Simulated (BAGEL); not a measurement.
# doublet [TiO2]+ at 3 levels

Wanted: a comparison of 3 runs (ROHF/6-31G*, ROHF/aug-cc-pVDZ, UHF/aug-cc-pVDZ) of doublet [TiO2]+. 

Program for the calculation: BAGEL 1.2.2.

1 further run of the same task is left out (it didn't finish).

**1. The structure to begin with**

[TiO2]+ has 3 atoms, charge +1, and is taken as a doublet. As SMILES of the parent species, `[O]=[Ti]=[O]`. Geometry: relaxed at PBE0-D4/def2-TZVP. That shape belongs to the parent species and isn't relaxed for this state.

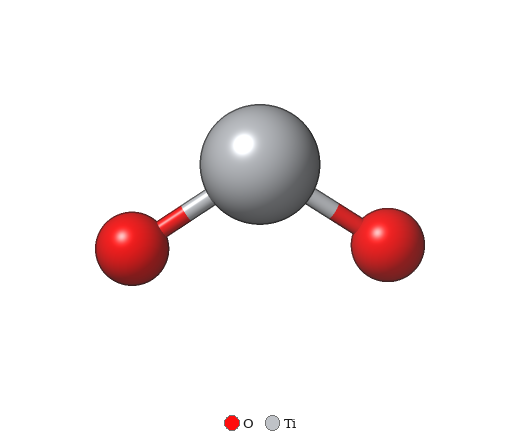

Viewed from a chosen angle; oxygen red, titanium light grey.

**2. A single-point energy at ROHF/6-31G(d) (density fitting with qzvpp-jkfit, spherical functions) (run 1)**

Contents of calc.json:

```json
{ "bagel": [

{
  "title": "molecule",
  "basis": "6-31gs.json",
  "df_basis": "qzvpp-jkfit",
  "angstrom": true,
  "geometry": [
    { "atom": "O", "xyz": [    0.921000,    0.928800,    0.444600 ] },
    { "atom": "Ti", "xyz": [    0.135000,   -0.492000,    0.331600 ] },
    { "atom": "O", "xyz": [   -1.056100,   -0.436800,   -0.776200 ] }
  ]
},
{
  "title": "rohf",
  "charge": 1,
  "nopen": 1
},
{
  "title": "print",
  "file": "orbitals.molden",
  "orbitals": true
}

]}
```

The basis set 6-31G* is read from a file made from the Basis Set Exchange's data (not shown).

On the command line:

```console
$ BAGEL_NUM_THREADS=1 BAGEL calc.json > calc.out
```

What it wrote:

```text
* using 1 threads per process

  ===============================================================
  ===============================================================

  *** Geometry ***

  { "atom" : "O", "xyz" : [      1.740438,      1.755178,      0.840172 ] },
  { "atom" : "Ti", "xyz" : [      0.255113,     -0.929745,      0.626633 ] },
  { "atom" : "O", "xyz" : [     -1.995740,     -0.825432,     -1.466805 ] },

  Number of auxiliary basis functions:      418

  Since a DF basis is specified, we compute 2- and 3-index integrals:
    o Being stored without compression. Storage requirement is 0.013 GB

  Number of basis functions:       62
  Number of electrons      :       38

    * METHOD: MOLECULE                             0.17

  *** Open-shell HF ***

  === Nuclear Repulsion ===
   127.0099190101

      * DIIS with orbital gradients will be used.

  === ROHF iteration (6-31gs.json) ===
      0       -996.99502614          0.08293319           0.06
      1       -992.37645867          0.35001411           0.06
      2       -990.96678835          0.24593288           0.06
      3       -995.74388933          0.20780934           0.06
      4       -997.50995099          0.05375713           0.06
      5       -997.68267221          0.00479095           0.06
[... 60 lines of this table left out ...]
     66       -997.69254255          0.00000001           0.06
     67       -997.69254255          0.00000001           0.06
    * SCF iteration converged.

    * S^2 (ROHF) is 0.7500

    * Permanent dipole moment:
           (   -0.573749,     2.091245,    -1.409274) a.u.

    * METHOD: ROHF                                 4.08

    * METHOD: PRINT                                0.01

  ===============================================================
```

Run time: 4.5 s. Hardware: 1 thread of Arm Neoverse V1, shared host; peak memory 0.082 GiB.

**3. The energy at ROHF/aug-cc-pVDZ (density fitting with qzvpp-jkfit) (run 2)**

Contents of job.json:

```json
{ "bagel": [

{
  "title": "molecule",
  "basis": "aug-cc-pvdz.json",
  "df_basis": "qzvpp-jkfit",
  "angstrom": "true",
  "geometry": [
    { "atom": "O", "xyz": [       0.921000,       0.928800,       0.444600 ] },
    { "atom": "Ti", "xyz": [       0.135000,      -0.492000,       0.331600 ] },
    { "atom": "O", "xyz": [      -1.056100,      -0.436800,      -0.776200 ] }
  ]
},

{
  "title": "rohf",
  "charge": 1,
  "nopen": 1
},

{
  "title": "print",
  "file": "orbitals.molden",
  "orbitals": "true"
}

]}
```

The basis set aug-cc-pVDZ is read from a file made from the Basis Set Exchange's data (not shown).

On the command line:

```console
$ BAGEL_NUM_THREADS=1 BAGEL job.json > job.out
```

What it wrote:

```text
* using 1 threads per process

  ===============================================================
  ===============================================================

  *** Geometry ***

  { "atom" : "O", "xyz" : [      1.740438,      1.755178,      0.840172 ] },
  { "atom" : "Ti", "xyz" : [      0.255113,     -0.929745,      0.626633 ] },
  { "atom" : "O", "xyz" : [     -1.995740,     -0.825432,     -1.466805 ] },

  Number of auxiliary basis functions:      418

  Since a DF basis is specified, we compute 2- and 3-index integrals:
    o Being stored without compression. Storage requirement is 0.037 GB

  Number of basis functions:      105
  Number of electrons      :       38

    * METHOD: MOLECULE                             0.28

  *** Open-shell HF ***

  === Nuclear Repulsion ===
   127.0099190101

      * DIIS with orbital gradients will be used.

  === ROHF iteration (aug-cc-pvdz.json) ===
      0       -997.20268567          0.04617147           0.12
      1       -994.24016489          0.18032005           0.12
      2       -993.58827823          0.13693446           0.13
      3       -997.46235788          0.04690696           0.12
      4       -997.77419455          0.00557035           0.13
      5       -997.78577518          0.00241071           0.13
[... 54 lines of this table left out ...]
     60       -997.79539768          0.00000001           0.12
     61       -997.79539768          0.00000001           0.11
    * SCF iteration converged.

    * S^2 (ROHF) is 0.7500

    * Permanent dipole moment:
           (   -0.563583,     2.054244,    -1.384326) a.u.

    * METHOD: ROHF                                 7.53

    * METHOD: PRINT                                0.03

  ===============================================================
```

Wall time 8.1 s (1 thread of Arm Neoverse V1, shared host); peak memory 0.12 GiB.

**4. The energy at UHF/aug-cc-pVDZ (density fitting with qzvpp-jkfit) (run 3)**

Contents of input.json:

```json
{ "bagel" : [

{
  "title" : "molecule",
  "basis" : "aug-cc-pvdz.json",
  "df_basis" : "qzvpp-jkfit",
  "angstrom" : true,
  "geometry" : [
    { "atom" : "O", "xyz" : [       0.921000,       0.928800,       0.444600 ] },
    { "atom" : "Ti", "xyz" : [       0.135000,      -0.492000,       0.331600 ] },
    { "atom" : "O", "xyz" : [      -1.056100,      -0.436800,      -0.776200 ] }
  ]
},

{
  "title" : "uhf",
  "charge" : 1,
  "nopen" : 1
},

{
  "title" : "print",
  "file" : "orbitals.molden",
  "orbitals" : true
}

]}
```

The basis set aug-cc-pVDZ is read from a file made from the Basis Set Exchange's data (not shown).

On the command line:

```console
$ BAGEL_NUM_THREADS=1 BAGEL input.json > input.out
```

What it wrote:

```text
* using 1 threads per process

  ===============================================================
  ===============================================================

  *** Geometry ***

  { "atom" : "O", "xyz" : [      1.740438,      1.755178,      0.840172 ] },
  { "atom" : "Ti", "xyz" : [      0.255113,     -0.929745,      0.626633 ] },
  { "atom" : "O", "xyz" : [     -1.995740,     -0.825432,     -1.466805 ] },

  Number of auxiliary basis functions:      418

  Since a DF basis is specified, we compute 2- and 3-index integrals:
    o Being stored without compression. Storage requirement is 0.037 GB

  Number of basis functions:      105
  Number of electrons      :       38

    * METHOD: MOLECULE                             0.28

  *** Open-shell HF ***

  === Nuclear Repulsion ===
   127.0099190101

      * DIIS with orbital gradients will be used.

  === UHF iteration (aug-cc-pvdz.json) ===
      0       -997.20268567          0.04617147           0.11
      1       -994.36212354          0.17764842           0.11
      2       -993.82749284          0.13349831           0.11
      3       -997.51435836          0.04348320           0.11
      4       -997.82143488          0.00497163           0.11
      5       -997.83696273          0.00236753           0.11
[... 36 lines of this table left out ...]
     42       -997.86347318          0.00000001           0.11
     43       -997.86347318          0.00000001           0.11
    * SCF iteration converged.

    * S^2 (UHF) is 1.3383

    * Permanent dipole moment:
           (   -0.514912,     1.876181,    -1.264497) a.u.

    * METHOD: UHF                                  5.12

    * METHOD: PRINT                                0.03

  ===============================================================
```

It took 5.7 s on 1 thread of Arm Neoverse V1, shared host; peak memory 0.12 GiB.

**5. The series**

```
run                                                                level  energy (Eh)   ⟨S²⟩  wall time
  1  ROHF/6-31G* (density fitting with qzvpp-jkfit, spherical functions)  -997.692543  0.750      4.5 s
  2                  ROHF/aug-cc-pVDZ (density fitting with qzvpp-jkfit)  -997.795398  0.750      8.1 s
  3                   UHF/aug-cc-pVDZ (density fitting with qzvpp-jkfit)  -997.863473  1.338      5.7 s
```

**6. Outcome**

| quantity | value |
| --- | --- |
| run 3: total energy | -997.86347 Eh |
| run 3: ⟨S²⟩ | 1.338 |

What this shows: Spin contamination of the reference: run 3 ⟨S²⟩ = 1.34. All runs together took 18 s, the longest 8.1 s.
